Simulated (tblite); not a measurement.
# Geometry relaxation, with input and output: C$_{3}$H$_{10}$F$_{2}$Si$_{2}$

The run: geometry relaxation of C$_{3}$H$_{10}$F$_{2}$Si$_{2}$. Method and program: GFN2-xTB geometry optimisation, gas phase (tblite 0.8.0).

It belongs to a series of runs on one base structure; here: SiH2 inserted into a C-C bond.

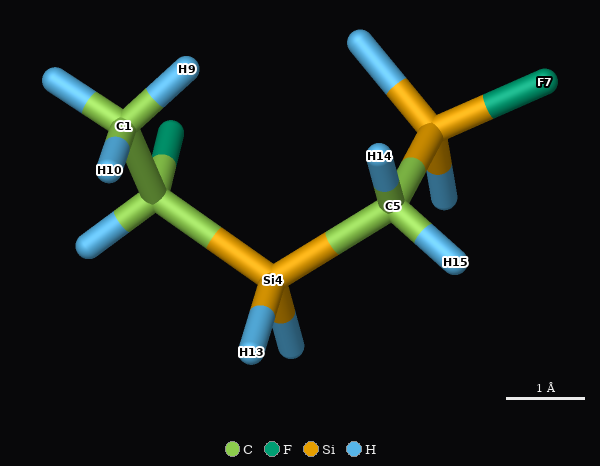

**Figure 1.** The starting structure (stick view, seen at a tilt; atoms are numbered from 1 in the order of the input). Bond lengths as drawn: C–C 1.53 Å, C–F 1.37 Å, C–H 1.09 to 1.11 Å, C–Si 1.84 to 1.86 Å, F–Si 1.60 Å and H–Si 1.48 to 1.49 Å.

**Summary**

| quantity | value |
| --- | --- |
| outcome | converged |
| total energy | −666.7609 eV |
| hardware | 1 CPU thread, shared host |
| wall time | 0.86 s |
| peak memory | 0.18 GiB |

**The input**
```
{"job": {"kind": "relax", "xc": "GFN2-xTB", "basis": "xTB"}, "charge": 0, "multiplicity": 1}
C      2.059700    -0.705400     0.737800
C      1.206800    -0.882000    -0.525100
F      0.359200    -1.924700    -0.283800
Si     0.208500     0.594500    -1.073100
C     -0.942800     1.261400     0.218300
Si    -2.290900     0.027100     0.461800
F     -3.380600     0.712500     1.416900
H      2.593700    -1.624600     0.972900
H      1.428400    -0.481100     1.609300
H      2.779800     0.101500     0.627600
H      1.861800    -1.199800    -1.338700
H     -0.525900     0.286800    -2.323100
H      1.155300     1.675000    -1.408700
H     -0.410200     1.466500     1.145300
H     -1.366600     2.222200    -0.130100
H     -1.786400    -1.183400     1.166800
H     -2.956700    -0.334500    -0.805100
```

The first line tells a small driver script what to run in tblite; the rest is the geometry in Å.

Run as:
```bash
OMP_NUM_THREADS=1 python <driver script> task.json out
```

**The program's output**
```
step      E/eV     max force
  0    -666.51473    1.795
  1    -666.62018    0.798
  2    -666.64652    0.487
  3    -666.65935    0.467
  4    -666.67833    0.303
  5    -666.69156    0.286
  6    -666.70121    0.203
  7    -666.70774    0.221
  8    -666.71354    0.200
  9    -666.71924    0.148
 10    -666.72382    0.157
 11    -666.72680    0.130
 12    -666.72886    0.124
 13    -666.73041    0.097
 14    -666.73173    0.084
 15    -666.73305    0.103
 16    -666.73439    0.125
 17    -666.73558    0.096
 18    -666.73660    0.084
 19    -666.73768    0.074
 20    -666.73903    0.100
 21    -666.74056    0.115
 22    -666.74189    0.071
 23    -666.74294    0.073
 24    -666.74397    0.067
 25    -666.74501    0.087
 26    -666.74578    0.060
 27    -666.74622    0.053
 28    -666.74650    0.047
 29    -666.74680    0.058
 30    -666.74710    0.056
 31    -666.74731    0.028
 32    -666.74742    0.023
 33    -666.74751    0.025
 34    -666.74762    0.037
 35    -666.74775    0.036
 36    -666.74787    0.027
 37    -666.74796    0.020
 38    -666.74805    0.026
 39    -666.74815    0.032
 40    -666.74827    0.033
 41    -666.74839    0.029
 42    -666.74852    0.027
 43    -666.74864    0.029
 44    -666.74878    0.035
 45    -666.74894    0.041
 46    -666.74912    0.042
 47    -666.74935    0.038
 48    -666.74965    0.054
 49    -666.75005    0.061
 50    -666.75047    0.050
 51    -666.75085    0.046
 52    -666.75118    0.044
 53    -666.75153    0.049
 54    -666.75199    0.061
 55    -666.75257    0.059
 56    -666.75320    0.066
 57    -666.75380    0.051
 58    -666.75431    0.055
 59    -666.75482    0.058
 60    -666.75534    0.053
 61    -666.75578    0.050
 62    -666.75613    0.045
 63    -666.75651    0.053
 64    -666.75697    0.050
 65    -666.75740    0.057
 66    -666.75776    0.059
 67    -666.75804    0.048
 68    -666.75831    0.032
 69    -666.75856    0.038
 70    -666.75894    0.042
 71    -666.75916    0.030
 72    -666.75928    0.026
 73    -666.75936    0.021
 74    -666.75945    0.020
 75    -666.75954    0.017
 76    -666.75959    0.018
 77    -666.75963    0.019
 78    -666.75967    0.017
 79    -666.75973    0.021
 80    -666.75981    0.019
 81    -666.75989    0.024
 82    -666.75996    0.024
 83    -666.76005    0.024
 84    -666.76015    0.026
 85    -666.76025    0.022
 86    -666.76032    0.018
 87    -666.76036    0.015
 88    -666.76040    0.015
 89    -666.76046    0.014
 90    -666.76051    0.012
 91    -666.76054    0.014
 92    -666.76056    0.014
 93    -666.76060    0.015
 94    -666.76065    0.019
 95    -666.76072    0.019
 96    -666.76077    0.012
 97    -666.76080    0.012
 98    -666.76081    0.010
 99    -666.76084    0.014
100    -666.76087    0.013
101    -666.76089    0.007
```

**Trajectory as extended XYZ (Å, eV, eV/Å), 6 of the 102 frames kept, from step=0 to step=101**
```
17
Properties=species:S:1:pos:R:3:forces:R:3 step=0 energy=-666.51473
C     2.0597   -0.7054    0.7378   -0.2190   0.1630   0.3000
C     1.2068   -0.8820   -0.5251    1.1810  -0.0970   0.6850
F     0.3592   -1.9247   -0.2838   -0.5790  -0.8230  -0.0200
Si    0.2085    0.5945   -1.0731    0.1150   1.2150  -1.3160
C    -0.9428    1.2614    0.2183   -0.0030   1.0820   0.1470
Si   -2.2909    0.0271    0.4618   -0.4850  -1.5110   0.1090
F    -3.3806    0.7125    1.4169   -0.3100   0.0570   0.1760
H     2.5937   -1.6246    0.9729    0.0240  -0.0230  -0.1220
H     1.4284   -0.4811    1.6093    0.0630  -0.0140  -0.3410
H     2.7798    0.1015    0.6276   -0.0600  -0.0290  -0.1390
H     1.8618   -1.1998   -1.3387    0.0950  -0.1640  -0.1310
H    -0.5259    0.2868   -2.3231    0.1440  -0.1060   0.2560
H     1.1553    1.6750   -1.4087    0.1210  -0.0900  -0.0100
H    -0.4102    1.4665    1.1453   -0.0490   0.0610   0.0230
H    -1.3666    2.2222   -0.1301    0.2640  -0.4090   0.1800
H    -1.7864   -1.1834    1.1668   -0.3370   0.5110  -0.1700
H    -2.9567   -0.3345   -0.8051    0.0360   0.1760   0.3740
17
Properties=species:S:1:pos:R:3:forces:R:3 step=20 energy=-666.73903
C     2.0507   -0.6957    0.7361   -0.0070   0.0140   0.0070
C     1.2556   -0.8695   -0.5447   -0.0070  -0.0330  -0.0220
F     0.3186   -1.8904   -0.3554    0.0280  -0.0250   0.0060
Si    0.2912    0.6820   -1.1423   -0.0270  -0.0380   0.0890
C    -0.9351    1.2230    0.1994   -0.0570   0.0210   0.0060
Si   -2.3338   -0.0336    0.5114    0.0580   0.0610  -0.0070
F    -3.4357    0.6832    1.4574    0.0440   0.0150  -0.0200
H     2.5902   -1.6049    0.9930   -0.0240  -0.0520  -0.0070
H     1.3848   -0.4486    1.5575   -0.0350   0.0110   0.0420
H     2.7699    0.1076    0.6121    0.0130   0.0460  -0.0320
H     1.9114   -1.2412   -1.3395    0.0280  -0.0200  -0.0060
H    -0.4180    0.2816   -2.3579   -0.0090   0.0150  -0.0490
H     1.2990    1.7022   -1.4414    0.0410   0.0860   0.0040
H    -0.4162    1.4451    1.1346    0.0010  -0.0600  -0.0610
H    -1.3789    2.1678   -0.1178   -0.0270  -0.0110  -0.0020
H    -1.9027   -1.1810    1.2872   -0.0160  -0.0110   0.0070
H    -3.0579   -0.3155   -0.7206   -0.0040  -0.0200   0.0430
17
Properties=species:S:1:pos:R:3:forces:R:3 step=40 energy=-666.74827
C     2.0301   -0.6913    0.7340   -0.0040   0.0040   0.0060
C     1.2616   -0.8755   -0.5635    0.0180  -0.0050   0.0190
F     0.3330   -1.9064   -0.3923    0.0030   0.0040  -0.0010
Si    0.3047    0.6851   -1.1577    0.0140  -0.0240   0.0170
C    -0.9406    1.1986    0.1739   -0.0090   0.0070  -0.0020
Si   -2.3336   -0.0436    0.5308   -0.0010  -0.0110   0.0010
F    -3.3893    0.7417    1.4740   -0.0020  -0.0060   0.0100
H     2.5503   -1.6061    1.0157   -0.0200   0.0050  -0.0210
H     1.3526   -0.4223    1.5411   -0.0110  -0.0040  -0.0100
H     2.7604    0.1035    0.6065   -0.0010  -0.0110   0.0040
H     1.9408   -1.2425   -1.3420   -0.0070   0.0080   0.0000
H    -0.3611    0.3330   -2.4135   -0.0060   0.0040  -0.0080
H     1.3111    1.7323   -1.3796    0.0140   0.0100  -0.0070
H    -0.4124    1.4145    1.1042    0.0020   0.0090  -0.0110
H    -1.3947    2.1408   -0.1348   -0.0060   0.0080  -0.0010
H    -1.9172   -1.1795    1.3321    0.0120   0.0020   0.0140
H    -3.1027   -0.3705   -0.6599    0.0050   0.0000  -0.0090
17
Properties=species:S:1:pos:R:3:forces:R:3 step=61 energy=-666.75578
C     1.9293   -0.7425    0.7552    0.0100   0.0030  -0.0090
C     1.2466   -0.8610   -0.5969   -0.0110  -0.0200   0.0040
F     0.3180   -1.9041   -0.5418   -0.0390   0.0080   0.0230
Si    0.3247    0.7270   -1.1753    0.0400   0.0040  -0.0300
C    -0.9587    1.2501    0.1175    0.0230   0.0010   0.0070
Si   -2.2386   -0.0696    0.6007   -0.0070  -0.0120  -0.0100
F    -3.3338    0.6683    1.5373    0.0230   0.0130   0.0030
H     2.3635   -1.6947    1.0568   -0.0210  -0.0090  -0.0230
H     1.2199   -0.4317    1.5188   -0.0010  -0.0120  -0.0170
H     2.7246   -0.0054    0.6864   -0.0120   0.0250   0.0150
H     1.9756   -1.1877   -1.3480    0.0070   0.0190   0.0080
H    -0.3090    0.4316   -2.4627    0.0060  -0.0210   0.0110
H     1.3675    1.7507   -1.3397   -0.0120   0.0200  -0.0020
H    -0.4407    1.5918    1.0143    0.0020   0.0000   0.0360
H    -1.4852    2.1244   -0.2670   -0.0140  -0.0120  -0.0070
H    -1.6997   -1.1116    1.4575    0.0020   0.0100  -0.0020
H    -3.0111   -0.5235   -0.5439    0.0050  -0.0190  -0.0080
17
Properties=species:S:1:pos:R:3:forces:R:3 step=81 energy=-666.75989
C     1.8773   -0.7660    0.7643    0.0080   0.0090   0.0020
C     1.2314   -0.8445   -0.6071   -0.0070   0.0040   0.0040
F     0.2699   -1.8603   -0.5864    0.0020  -0.0150  -0.0150
Si    0.3449    0.7603   -1.1910    0.0000   0.0030  -0.0070
C    -0.9529    1.2663    0.0946    0.0080  -0.0130  -0.0040
Si   -2.1787   -0.0880    0.6229    0.0010  -0.0030  -0.0030
F    -3.2791    0.6543    1.5504   -0.0010  -0.0040  -0.0060
H     2.2916   -1.7316    1.0514   -0.0150   0.0010  -0.0050
H     1.1461   -0.4681    1.5119    0.0060  -0.0100   0.0000
H     2.6804   -0.0350    0.7413   -0.0010   0.0240   0.0020
H     1.9721   -1.1785   -1.3433   -0.0130  -0.0070   0.0060
H    -0.2774    0.4493   -2.4807    0.0060   0.0080   0.0050
H     1.3806    1.7926   -1.3451   -0.0060  -0.0110   0.0010
H    -0.4491    1.6524    0.9821   -0.0020   0.0070   0.0030
H    -1.5226    2.1033   -0.3111    0.0130   0.0040   0.0050
H    -1.5994   -1.0805    1.5115   -0.0020   0.0040   0.0060
H    -2.9420   -0.6140   -0.4965    0.0030  -0.0010   0.0050
17
Properties=species:S:1:pos:R:3:forces:R:3 step=101 energy=-666.76089
C     1.8596   -0.7633    0.7609    0.0020   0.0000   0.0020
C     1.2192   -0.8500   -0.6127    0.0010   0.0040  -0.0010
F     0.2576   -1.8656   -0.5939    0.0000   0.0020   0.0000
Si    0.3462    0.7617   -1.1961   -0.0010   0.0010  -0.0060
C    -0.9413    1.2674    0.0994    0.0020  -0.0060  -0.0030
Si   -2.1632   -0.0901    0.6287   -0.0020  -0.0020   0.0010
F    -3.2863    0.6519    1.5285   -0.0030   0.0030  -0.0050
H     2.3028   -1.7171    1.0427   -0.0020  -0.0030  -0.0020
H     1.1165   -0.4957    1.5080    0.0000  -0.0030   0.0000
H     2.6369   -0.0043    0.7469    0.0030   0.0010  -0.0010
H     1.9615   -1.1873   -1.3452    0.0040   0.0010   0.0010
H    -0.2774    0.4682   -2.4885   -0.0020  -0.0010   0.0030
H     1.3935    1.7824   -1.3465   -0.0040  -0.0020   0.0030
H    -0.4309    1.6496    0.9850    0.0010   0.0030   0.0030
H    -1.5116    2.1074   -0.2983    0.0010   0.0060  -0.0010
H    -1.5870   -1.0609    1.5433   -0.0010   0.0000   0.0040
H    -2.9031   -0.6424   -0.4932    0.0000  -0.0010   0.0020
```

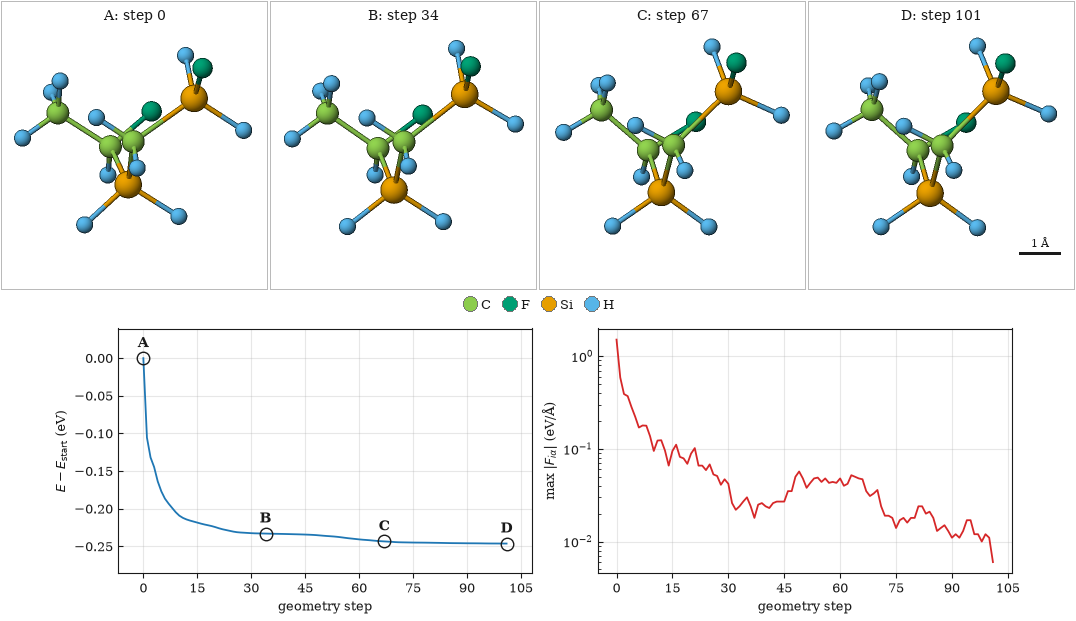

**Figure 2.** Frames of the relaxation (ball-and-stick view, seen at a tilt) above the curves, on which the letters mark them (steps are counted from 0).

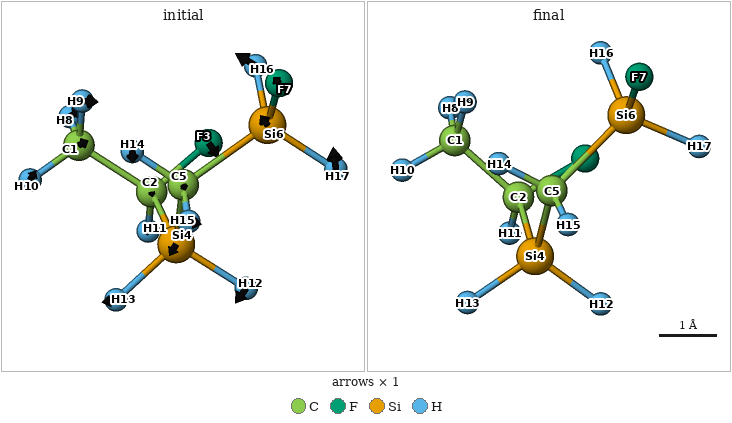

**Figure 3.** Before (left) and after (right) the relaxation, at one scale (ball-and-stick view, seen at a tilt). The black arrows give the displacements, at true length. After 101 geometry steps the energy has fallen by 0.246 eV. Largest force component: 1.5 eV/Å at the start, 0.006 eV/Å at the end. The largest moves after the best rigid fit, 0.45 Å, are those of H16 and H17. By element the largest moves are H 0.45 Å, F 0.33 Å, Si 0.25 Å, C 0.21 Å. Distances before and after: C2–Si4 1.865 → 1.924 Å, C5–Si6 1.844 → 1.902 Å, Si4–C5 1.854 → 1.895 Å, Si6–H16 1.489 → 1.453 Å. Among the angles that change: Si4–C5–Si6 107.8° → 115.9°, C2–Si4–C5 114.4° → 108.9°, H16–Si6–H17 111.1° → 115.7°. (Atoms are counted from 1 in the order of the input.)

Hardware: one thread of Intel Xeon at 2.7 GHz. The machine was shared with other jobs.
